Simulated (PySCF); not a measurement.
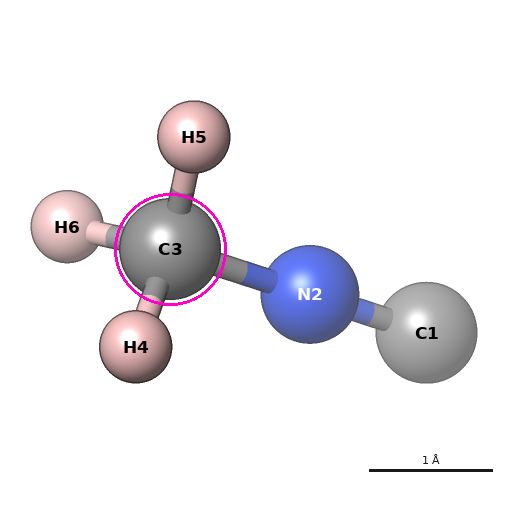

Orthographic view. Distant atoms are faded towards the background colour. The geometry was computed by an optimisation with PBE0-D3(BJ)/def2-SVP. No frequency run is at hand to confirm it as a minimum.

Name the neighbours of the circled atom.

The circled atom is C3; it is bonded to N2, H4, H5, H6.

Of C3 and H6, which is nearer the viewer?

C3; the bond to H6 points away from the viewer, so it looks shorter than its 1.10 Å.

Which atom is farthest from the viewer?

C1, 1.1 Å behind the mean position.

Cost: the PBE0-D3(BJ)/def2-SVP geometry optimisation behind this (6 atoms in its input) took 2.3 s of wall time on one thread (processor not recorded).
